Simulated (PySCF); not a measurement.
# Run report: C4H5F3O2, NMR shielding calculation

C4H5F3O2, computed with GIAO PBE0/pcSseg-1 NMR shielding, non-relativistic, gas phase (PySCF 2.14.0).

The geometry comes from this level: GFN2-xTB. Figures and captions count atoms from 1; the log counts them from 0 in places.

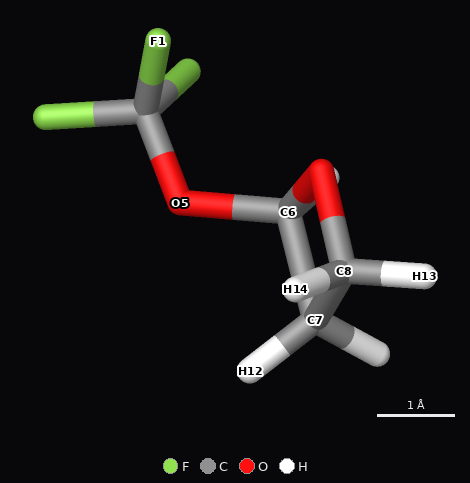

Fig. 1: The structure (stick view, seen at a tilt; atoms are numbered from 1 in the order of the input). Bond lengths as drawn: C–C 1.53 Å, C–F 1.33 to 1.35 Å, C–H 1.08 to 1.10 Å and C–O 1.32 to 1.44 Å.

The input
```
{"job": {"kind": "nmr", "xc": "PBE0", "basis": "pcSseg-1", "pop": false}, "charge": 0, "multiplicity": 1}
F     -1.728030     0.913981     2.081274
C     -2.080344     0.380117     0.908727
F     -3.153282    -0.372816     1.130413
F     -2.484447     1.415365     0.147017
O     -1.146758    -0.358847     0.332195
C      0.050063     0.317864    -0.073326
C      1.047202    -0.682894    -0.649822
C      1.873593    -0.341481     0.596704
O      0.892857     0.630468     0.997751
H     -0.227369     1.195154    -0.670287
H      1.485808    -0.391477    -1.598326
H      0.659406    -1.695024    -0.696333
H      2.841008     0.129576     0.418507
H      1.969615    -1.140457     1.333365
```

The first line tells a small driver script what to run in PySCF; the rest is the geometry in Å.

Hardware: 1 CPU thread, shared host.

Command:
```bash
OMP_NUM_THREADS=1 python <driver script> task.json out
```

The program's output
```
coarse grid: 12880 points
cycle   1  E = -604.4018272766  dE =  1.749e+00  |g| = 1.147e+00  |ddm| = 3.279e+00
cycle   2  E = -604.1862968808  dE =  2.155e-01  |g| = 1.664e+00  |ddm| = 1.427e+00
cycle   3  E = -604.6226970831  dE = -4.364e-01  |g| = 9.534e-02  |ddm| = 8.889e-01
cycle   4  E = -604.6233501257  dE = -6.530e-04  |g| = 7.381e-02  |ddm| = 9.709e-02
cycle   5  E = -604.6242702164  dE = -9.201e-04  |g| = 7.896e-03  |ddm| = 4.951e-02
cycle   6  E = -604.6242792272  dE = -9.011e-06  |g| = 3.003e-03  |ddm| = 6.328e-03
final grid: 128920 points
cycle   7  E = -604.7188767250  dE = -4.412e-05  |g| = 1.283e-02  |ddm| = 2.527e-02
cycle   8  E = -604.7188467563  dE =  2.997e-05  |g| = 1.853e-02  |ddm| = 1.598e-02
cycle   9  E = -604.7189047748  dE = -5.802e-05  |g| = 1.182e-03  |ddm| = 9.992e-03
cycle  10  E = -604.7189050216  dE = -2.468e-07  |g| = 3.280e-04  |ddm| = 1.024e-03
cycle  11  E = -604.7189050375  dE = -1.591e-08  |g| = 1.040e-04  |ddm| = 2.415e-04
cycle  12  E = -604.7189050394  dE = -1.893e-09  |g| = 3.181e-05  |ddm| = 8.733e-05
cycle  13  E = -604.7189050396  dE = -1.526e-10  |g| = 8.669e-06  |ddm| = 1.985e-05
```

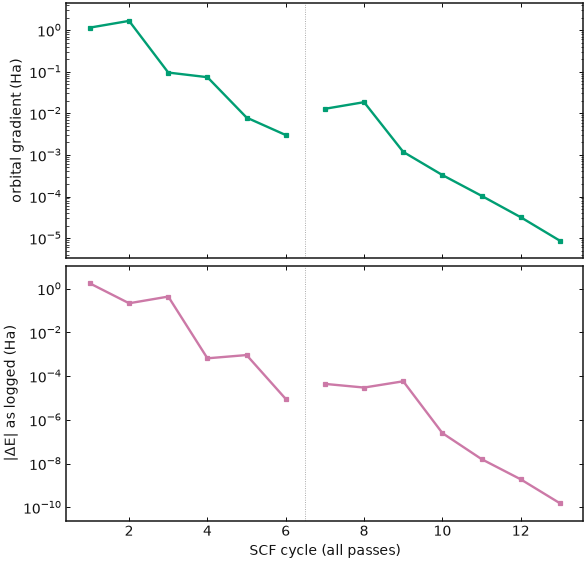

Fig. 2: Convergence of the self-consistent field: orbital gradient and size of the energy change against the SCF cycle. The dotted line marks the change from a coarse to the final integration grid. The first 6 cycles use a coarse grid, the final grid takes over at cycle 7, and the field converges after 13 cycles in all.

```
converged SCF energy = -604.7189050396

GIAO shielding tensors (ppm)
atom      isotropic    diamagn.    paramagn.     s11        s22        s33       span
  0 F      239.283     471.763    -232.480    163.724    208.509    345.615    181.891
  1 C       56.681     236.510    -179.829     50.764     54.066     65.213     14.450
  2 F      242.812     467.904    -225.092    176.023    197.968    354.447    178.424
  3 F      251.993     472.640    -220.647    163.330    226.531    366.118    202.788
  4 O      163.098     402.568    -239.470    126.714    171.656    190.926     64.212
  5 C       80.662     244.481    -163.819     54.578     87.874     99.534     44.957
  6 C      155.811     250.383     -94.572    134.491    150.459    182.483     47.992
  7 C      117.092     247.108    -130.016     87.834     94.280    169.161     81.328
  8 O      245.745     397.323    -151.578    167.674    247.677    321.886    154.212
  9 H       25.574      30.959      -5.385     20.969     27.377     28.377      7.408
 10 H       28.675      29.826      -1.151     25.829     26.915     33.282      7.453
 11 H       28.927      30.181      -1.255     25.898     27.766     33.116      7.218
 12 H       26.957      28.464      -1.507     24.532     24.714     31.625      7.093
 13 H       26.764      28.918      -2.154     24.016     24.472     31.803      7.787
```

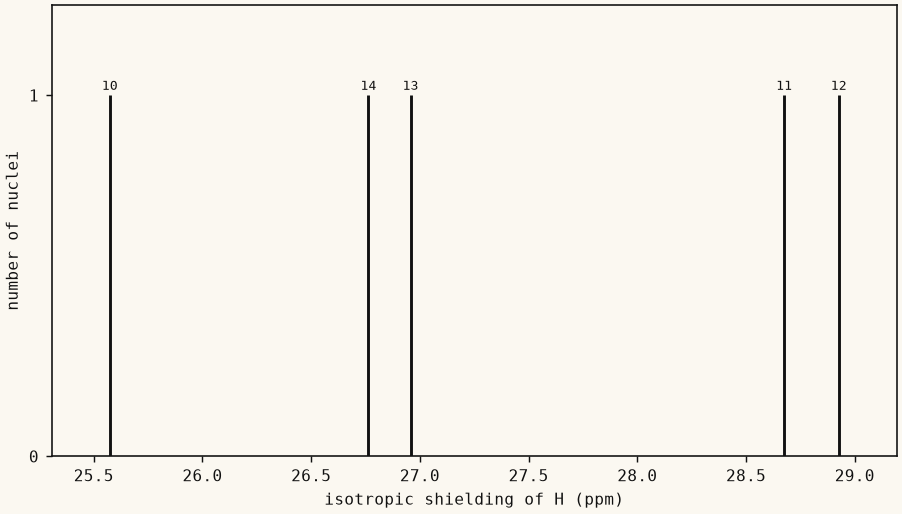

Fig. 3: Isotropic shieldings of the hydrogen nuclei in this fixed geometry, labelled by atom number; shielding grows to the right, so chemical shift grows to the left. The least shielded is H10 (25.6 ppm), the most shielded H12 (28.9 ppm).

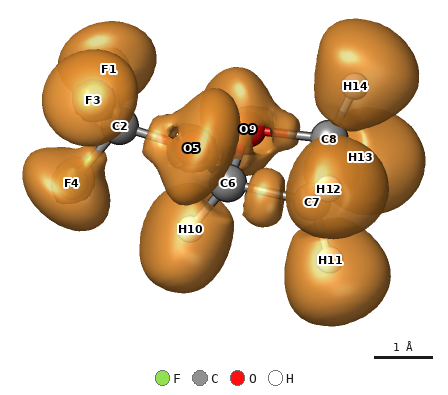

Fig. 4: Isosurface of the electron localisation function at 0.75 (orange), seen at a tilt. Core shells and regions of very low density are left out. Along the contacts the grid gives the following. C–O (1.32 Å): the ELF peaks at about 0.90 between the atoms (a shared but strongly polarised pair).

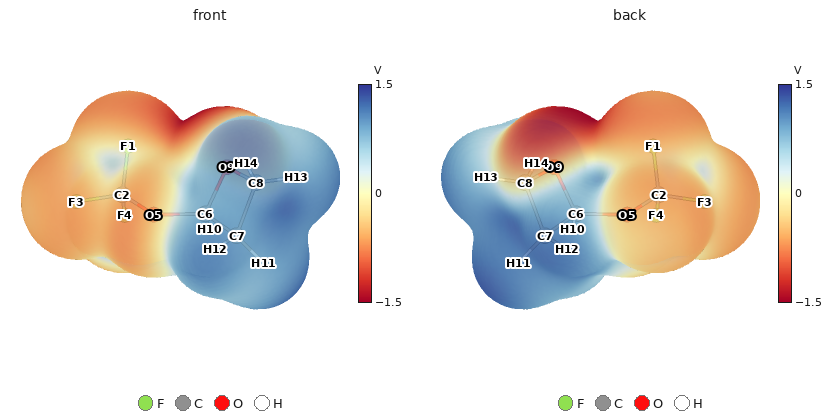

Fig. 5: The electrostatic potential painted on the density surface at 0.002 e/bohr³, seen at a tilt and from behind; the colour scale runs from red (negative) to blue (positive). Its dipole moment is 3.97 D.

Results in brief

```csv
quantity,value
outcome,converged
total energy,−604.718905 hartree
HOMO,−8.39 eV
LUMO,1.26 eV
dipole moment,3.97 D
"isotropic shielding, F",239.3 to 252.0 ppm
"isotropic shielding, C",56.7 to 155.8 ppm
"isotropic shielding, O",163.1 to 245.7 ppm
"isotropic shielding, H",25.6 to 28.9 ppm
wall time,28 s
peak memory,0.8 GiB
```

Notes

Settings chosen away from the usual ones: PBE0/pcSseg-1.

Hardware used: one thread of Arm Neoverse V1. The machine was shared with other jobs.
